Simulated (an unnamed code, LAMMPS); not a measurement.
# A frame of liquid Si from 1770 K, run at 300 K (115 atoms) in motion, part 2 of 3

Aim: follow a frame of liquid Si from 1770 K, run at 300 K (115 atoms) for a short time with forces from DFT, then look at structure and electrons in the last frame.

unnamed code; Kohn-Sham DFT, PBE, PAW (set soft_2), plane waves.

The cell: 115 Si. The network of bonds at the start is that of the classical potential that made the cell. The cell was made at 1770 K but the dynamics is set to 300 K: the trajectory isn't one at 1770 K. The Brillouin zone is sampled at Γ only, in a cell whose shortest periodic width is 13 Å.

So far. Step 3 (Single point at the start): Neighbours are counted within 3.02 Å (Si-Si).

## 4. Dynamics started at 300 K

A Langevin thermostat couples each atom to a heat bath, at the price of damped dynamics. The time step is 2.0 fs.

File input.yaml:

```yaml
crystal:
  lattice:
    - [12.779, 0.0, 0.0]
    - [0.0, 12.779, 0.0]
    - [0.0, 0.0, 12.779]
  atoms:
    [... the 115 atom lines of step 3 ...]
kpoints:
  mp_grid: { grid: [1, 1, 1] }
hamiltonian:
  xc: pbe
scf:
  occupations: { method: fermi_dirac, width: 0.025 }
output:
  forces: true
md:
  timestep: 2.0
  n_steps: 126
  ensemble: nvt_langevin
  temperature: 300
  initial_velocities: maxwell_boltzmann
  seed: 3448
```

Run with:

```bash
$ dft run input.yaml --threads 4 --pin off --max-ram 8192MiB --backend cpu --events-out ev --progress --plain --runs-dir out
```

Numbers of over 12 decimals in the logs are rounded to 6 here.

Log:

```text
Warning: md: disabling space-group detection — thermal motion breaks the input geometry's symmetry, so no spatial operation reduces the k-mesh or symmetrises the density; time reversal is kept, so that k and −k are solved as one point where they differ and the mesh holds both, and exact exchange and, on two spinor components, a DFT+U term hold to it where the run has them: [...]
[...]
Crystal: 115 atoms, lattice volume = 2086.847 Å³
Basis set: ecut = 420 eV, 40651 PW (Γ), exchange–correlation on 180×180×180 points (8 copies of the dense FFT grid, shifted against one another)
Bands: 345, of which v1, the nominal top of the filled ones, is band 230 counted from 1 (229 counted from 0)
Symmetry: 1 space group operations
k-points: 1
[...]
SCF iter   1: F=—  HF=-73059.152712 eV  |F-HF|=—  |Δ(HF+E_count)|=         —  Δρ=4.41e-3  dr2=1.41e0  ethr=1.77e-3  ⟨swp⟩=6.0  Hψ=1616  notcnv=0  defer=42
[...]
SCF iter   9: F=-73058.972041 eV  HF=-73058.972041 eV  |F-HF|=3.23e-9  |Δ(HF+E_count)|=   1.38e-7  Δρ=7.29e-7  dr2=3.89e-8  ethr=2.17e-11  ⟨swp⟩=4.0  Hψ=1041  notcnv=0
SCF 1 converged in 9 iterations: F = -73058.972041 eV  dr2 = 3.89e-8
[...]
md step     0: t =     0.00 fs  T =   297.4 K  F+E_penalty+E_count = -73058.97204142 eV  E_kin = 4.420692 eV  (9 SCF iters)
[... from here on, the SCF cycles and remarks between the steps are left out ...]
md step     1: t =     2.00 fs  T =   302.9 K  F+E_penalty+E_count = -73059.12226004 eV  E_kin = 4.502315 eV  (7 SCF iters)
md step     2: t =     4.00 fs  T =   334.0 K  F+E_penalty+E_count = -73059.44507104 eV  E_kin = 4.965298 eV  (7 SCF iters)
md step     3: t =     6.00 fs  T =   363.7 K  F+E_penalty+E_count = -73059.88367601 eV  E_kin = 5.407054 eV  (7 SCF iters)
md step     4: t =     8.00 fs  T =   389.1 K  F+E_penalty+E_count = -73060.39185307 eV  E_kin = 5.784596 eV  (7 SCF iters)
md step     5: t =    10.00 fs  T =   420.5 K  F+E_penalty+E_count = -73060.94638794 eV  E_kin = 6.250791 eV  (5 SCF iters)
md step     6: t =    12.00 fs  T =   456.6 K  F+E_penalty+E_count = -73061.52853372 eV  E_kin = 6.787320 eV  (5 SCF iters)
md step     7: t =    14.00 fs  T =   485.4 K  F+E_penalty+E_count = -73062.10575547 eV  E_kin = 7.215964 eV  (5 SCF iters)
md step     8: t =    16.00 fs  T =   508.9 K  F+E_penalty+E_count = -73062.63666535 eV  E_kin = 7.564965 eV  (5 SCF iters)
md step     9: t =    18.00 fs  T =   525.1 K  F+E_penalty+E_count = -73063.09911087 eV  E_kin = 7.805226 eV  (5 SCF iters)
md step    10: t =    20.00 fs  T =   532.1 K  F+E_penalty+E_count = -73063.48208040 eV  E_kin = 7.910044 eV  (7 SCF iters)
md step    11: t =    22.00 fs  T =   545.4 K  F+E_penalty+E_count = -73063.78718981 eV  E_kin = 8.106970 eV  (5 SCF iters)
md step    12: t =    24.00 fs  T =   557.7 K  F+E_penalty+E_count = -73064.03262115 eV  E_kin = 8.290479 eV  (5 SCF iters)
md step    13: t =    26.00 fs  T =   554.5 K  F+E_penalty+E_count = -73064.20595893 eV  E_kin = 8.243308 eV  (5 SCF iters)
md step    14: t =    28.00 fs  T =   553.0 K  F+E_penalty+E_count = -73064.29927704 eV  E_kin = 8.219912 eV  (7 SCF iters)
md step    15: t =    30.00 fs  T =   549.5 K  F+E_penalty+E_count = -73064.32410409 eV  E_kin = 8.168109 eV  (6 SCF iters)
md step    16: t =    32.00 fs  T =   522.0 K  F+E_penalty+E_count = -73064.29840777 eV  E_kin = 7.758954 eV  (6 SCF iters)
md step    17: t =    34.00 fs  T =   511.5 K  F+E_penalty+E_count = -73064.23846314 eV  E_kin = 7.603687 eV  (6 SCF iters)
md step    18: t =    36.00 fs  T =   492.5 K  F+E_penalty+E_count = -73064.17174467 eV  E_kin = 7.320849 eV  (7 SCF iters)
md step    19: t =    38.00 fs  T =   480.1 K  F+E_penalty+E_count = -73064.12200322 eV  E_kin = 7.136659 eV  (6 SCF iters)
md step    20: t =    40.00 fs  T =   478.2 K  F+E_penalty+E_count = -73064.08979331 eV  E_kin = 7.108180 eV  (7 SCF iters)
md step    21: t =    42.00 fs  T =   468.5 K  F+E_penalty+E_count = -73064.08012206 eV  E_kin = 6.964316 eV  (5 SCF iters)
md step    22: t =    44.00 fs  T =   461.6 K  F+E_penalty+E_count = -73064.09304110 eV  E_kin = 6.861135 eV  (5 SCF iters)
md step    23: t =    46.00 fs  T =   455.3 K  F+E_penalty+E_count = -73064.12907859 eV  E_kin = 6.767947 eV  (5 SCF iters)
[...]
md step   119: t =   238.00 fs  T =   393.5 K  F+E_penalty+E_count = -73071.61142067 eV  E_kin = 5.848825 eV  (5 SCF iters)
md step   120: t =   240.00 fs  T =   383.6 K  F+E_penalty+E_count = -73071.66803497 eV  E_kin = 5.701978 eV  (6 SCF iters)
md step   121: t =   242.00 fs  T =   385.0 K  F+E_penalty+E_count = -73071.74122944 eV  E_kin = 5.722830 eV  (5 SCF iters)
md step   122: t =   244.00 fs  T =   394.0 K  F+E_penalty+E_count = -73071.83143105 eV  E_kin = 5.856965 eV  (5 SCF iters)
md step   123: t =   246.00 fs  T =   399.1 K  F+E_penalty+E_count = -73071.92240937 eV  E_kin = 5.933277 eV  (5 SCF iters)
md step   124: t =   248.00 fs  T =   398.2 K  F+E_penalty+E_count = -73071.99333065 eV  E_kin = 5.918492 eV  (5 SCF iters)
md step   125: t =   250.00 fs  T =   401.2 K  F+E_penalty+E_count = -73072.05392372 eV  E_kin = 5.964459 eV  (4 SCF iters)
md step   126: t =   252.00 fs  T =   396.5 K  F+E_penalty+E_count = -73072.10668783 eV  E_kin = 5.894251 eV  (6 SCF iters)
SCF converged after 6 iterations
Free energy (F): -73072.106688 eV
[...]
Internal energy: -73072.070560 eV  (E = F + TS)
E sigma→0 (E₀):  -73072.088624 eV
Entropy (-TS):   -0.036128 eV (-0.314 meV/atom)
Fermi energy:    7.539344 eV
[...]
--- Forces (eV/Å), atoms counted from 1 ---
  atom   1  Si    -0.23578732    -0.32309162    -0.25503147
  atom   2  Si    -0.05291503     0.54440286    -0.61871343
  atom   3  Si     0.72989431    -0.50752356     0.00787791
  atom   4  Si     0.18713131    -0.62768595    -0.29845674
  atom   5  Si     0.04591440    -0.46210313    -0.65766571
  atom   6  Si     0.32794528    -0.12269192    -0.75041428
  atom   7  Si     0.06370679     0.09998967    -0.21801487
  atom   8  Si    -0.72569368    -0.14928669     0.26277923
  atom   9  Si     0.81884901     0.42235331     0.37355095
  atom  10  Si    -0.98748256     0.72399290     0.04336908
  atom  11  Si    -0.39865142     0.22120149    -0.28992607
  atom  12  Si     0.33325658     0.05963272     0.20498306
  atom  13  Si    -0.27041557     0.45709437    -0.30569778
  atom  14  Si    -0.01632394    -0.39448897     0.37815706
[...]
atom 114  Si     0.19679996    -0.75034092     0.34736262
  atom 115  Si    -0.18592789     0.31327869    -0.09695562
  max |Σ_I F_I| component: 2.12e-5 eV/Å
--- MD trajectory: 126 steps, t = 0.0 → 252.0 fs ---
  final state: T = 396.5 K   F+E_penalty+E_count = -73072.10668783 eV   E_kin = 5.894251 eV
```

Elapsed: 27 min, on 4 threads of Arm Neoverse V1, shared host; peak memory 2.4 GiB; 1.8 h of CPU time.

The program notes that it switched symmetry off.

Rows from the run:

| time (fs) | T (K) | potential (meV/atom) |
| --- | --- | --- |
| 0.0 | 297 | 0.0 |
| 16.0 | 509 | -31.9 |
| 34.0 | 512 | -45.8 |
| 50.0 | 448 | -46.6 |
| 68.0 | 538 | -62.5 |
| 84.0 | 533 | -69.8 |
| 100.0 | 510 | -72.5 |
| 118.0 | 507 | -85.2 |
| 134.0 | 504 | -92.2 |
| 152.0 | 486 | -96.5 |
| 168.0 | 480 | -106.3 |
| 184.0 | 404 | -101.6 |
| 202.0 | 381 | -105.3 |
| 218.0 | 442 | -112.3 |
| 236.0 | 393 | -109.6 |
| 252.0 | 397 | -114.2 |

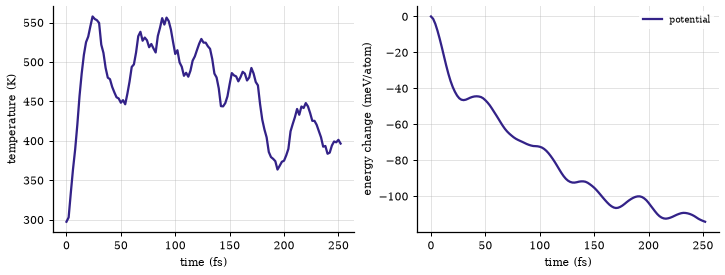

Temperature and energies against time.

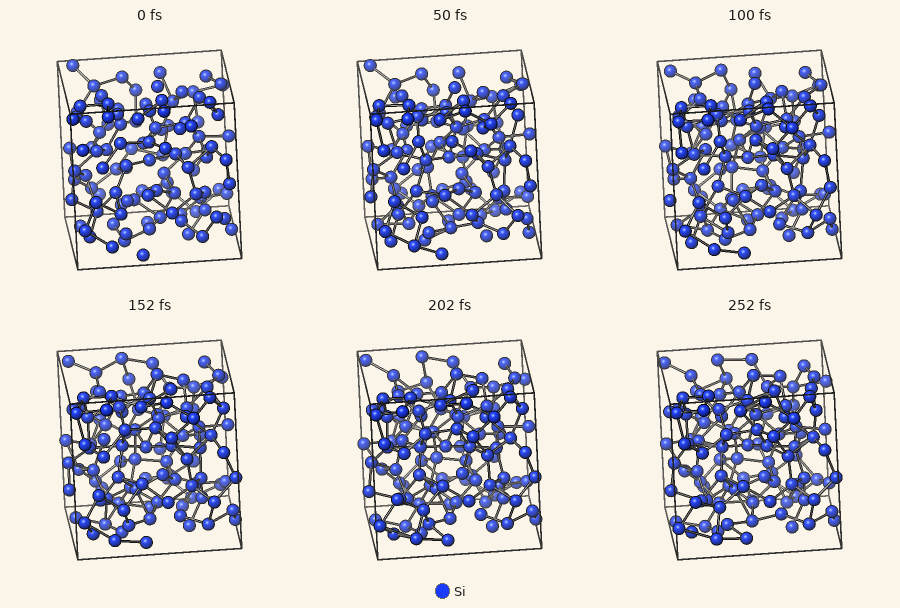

6 frames of the run. Bonds to atoms that aren't drawn are left out.

Mean square displacement from the first frame to the last: Si 0.45 Å².

Mean square displacement, Si against time lag:

| time lag (fs) | mean square displacement, Si (Å²) |
| --- | --- |
| 2.0 | 1.6e-4 |
| 6.0 | 0.00147 |
| 16.0 | 0.00995 |
| 22.0 | 0.0180 |
| 32.0 | 0.0347 |
| 38.0 | 0.0457 |
| 42.0 | 0.0534 |
| 52.0 | 0.0725 |
| 58.0 | 0.0841 |
| 68.0 | 0.103 |
| 74.0 | 0.115 |
| 84.0 | 0.136 |
| 88.0 | 0.144 |
| 94.0 | 0.158 |
| 104.0 | 0.180 |
| 110.0 | 0.194 |
| 120.0 | 0.218 |
| 126.0 | 0.232 |

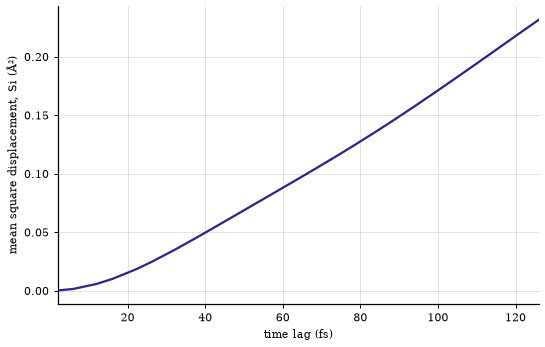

Mean square displacement, Si against time lag.

Over the second half of 252 fs the temperature averages 437 K, falling from about 484 to 407 K (means over the first and last quarter of that half). The atoms reach a mean square displacement of 0.45 Å² at the end; the farthest move is 1.19 Å. The mean temperature of 437 K lies well off the 300 K of the input, so the thermostat hasn't yet brought the run to equilibrium. The count of bonds goes from 325 in the first frame to 305 in the last, by one set of cutoffs: 66 pairs passed out of them and 46 came within. The run spans 0.25 ps, too short for its means to be equilibrium values.

## 5. Local order late in the run

The g(r) is a mean over the second half; what follows it is taken at the last frame.

Bonds before and after, by the cutoffs listed below:

| pair | bonds before | bonds after | mean before (Å) | mean after (Å) | spread before (Å) | spread after (Å) |
| --- | --- | --- | --- | --- | --- | --- |
| Si-Si | 325 | 305 | 2.570 | 2.541 | 0.198 | 0.183 |

Density 2.57 g/cm³, 18.15 Å³ an atom.

Mean of 14 frames. Pair distribution function in bins of 0.2 Å:

| r (Å) | total |
| --- | --- |
| 2.20 | 0.23 |
| 2.40 | 3.09 |
| 2.60 | 1.69 |
| 2.80 | 0.79 |
| 3.00 | 0.72 |
| 3.20 | 0.73 |
| 3.40 | 0.93 |
| 3.60 | 1.11 |
| 3.80 | 1.27 |
| 4.00 | 1.31 |
| 4.20 | 1.04 |
| 4.40 | 0.94 |
| 4.60 | 0.77 |
| 4.80 | 0.76 |
| 5.00 | 0.86 |
| 5.20 | 0.97 |
| 5.40 | 1.04 |
| 5.60 | 1.16 |
| 5.80 | 1.21 |
| 6.00 | 1.06 |
| 6.20 | 0.95 |

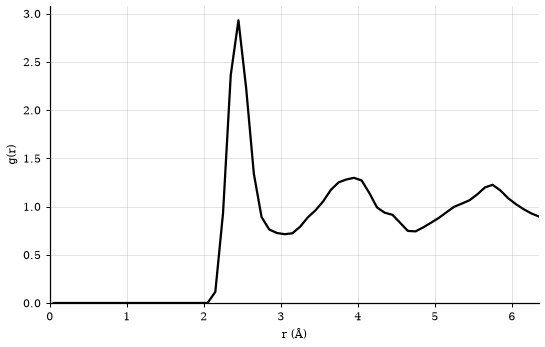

Pair distribution functions, lightly smoothed.

Bonds by pair of elements; cutoffs follow the first minimum of g(r), held within bounds set by covalent radii, and pairs that aren't listed don't count as bonded:

| pair A-B | cutoff (Å) | bonds | mean length (Å) | spread (Å) | shortest (Å) | B about A | A about B |
| --- | --- | --- | --- | --- | --- | --- | --- |
| Si-Si | 2.98 | 305 | 2.54 | 0.183 | 2.26 | 5.30 | 5.30 |

How many atoms have how many bonded neighbours:

| element | mean | 4 | 5 | 6 | 7 | 8 |
| --- | --- | --- | --- | --- | --- | --- |
| Si | 5.30 | 25 | 48 | 26 | 14 | 2 |

Bond angles, per cent of each kind in bins of 5°:

| angle (°) | Si-Si-Si |
| --- | --- |
| 45–50 | 0.3 |
| 50–55 | 3.1 |
| 55–60 | 3.7 |
| 60–65 | 2.5 |
| 65–70 | 3.1 |
| 70–75 | 4.7 |
| 75–80 | 5.6 |
| 80–85 | 5.4 |
| 85–90 | 6.6 |
| 90–95 | 7.4 |
| 95–100 | 8.2 |
| 100–105 | 6.6 |
| 105–110 | 5.8 |
| 110–115 | 5.8 |
| 115–120 | 5.8 |
| 120–125 | 5.0 |
| 125–130 | 3.0 |
| 130–135 | 3.0 |
| 135–140 | 2.8 |
| 140–145 | 2.5 |
| 145–150 | 2.3 |
| 150–155 | 1.6 |
| 155–160 | 1.5 |
| 160–165 | 1.3 |
| 165–170 | 1.2 |
| 170–175 | 0.9 |
| 175–180 | 0.2 |

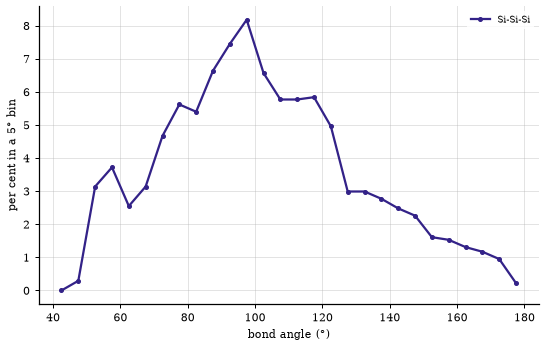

Distributions of the most common bond angles.

Bond angles (no mean is given where the spread exceeds 20°):

| angle | count | mean (°) | spread (°) |
| --- | --- | --- | --- |
| Si-Si-Si | 1370 | - | - |

Bond length by coordination (bonds to H left out):

| element | coordination | atoms | mean bond length (Å) |
| --- | --- | --- | --- |
| Si | 4 | 25 | 2.42 |
| Si | 5 | 48 | 2.52 |
| Si | 6 | 26 | 2.59 |
| Si | 7 | 14 | 2.63 |
| Si | 8 | 2 | 2.68 |

The first maximum of g(r) stands at about 2.4 Å. By these cutoffs 42 % of Si atoms have 5 bonded neighbours. Bonds at Si atoms with 4 neighbours average 2.42 Å, against 2.63 Å at those with 7.

[end of part 2 of 3]

[Logs are printed without paths, hosts, clocks, repeated set-up lines and the standing remarks that a program may print on its own settings, such as how far it seeks lower states.]

[Hosts, paths, dates, database ids (printed as entryN), source tags and the programs' standing remarks are cut or masked in the printed files.]
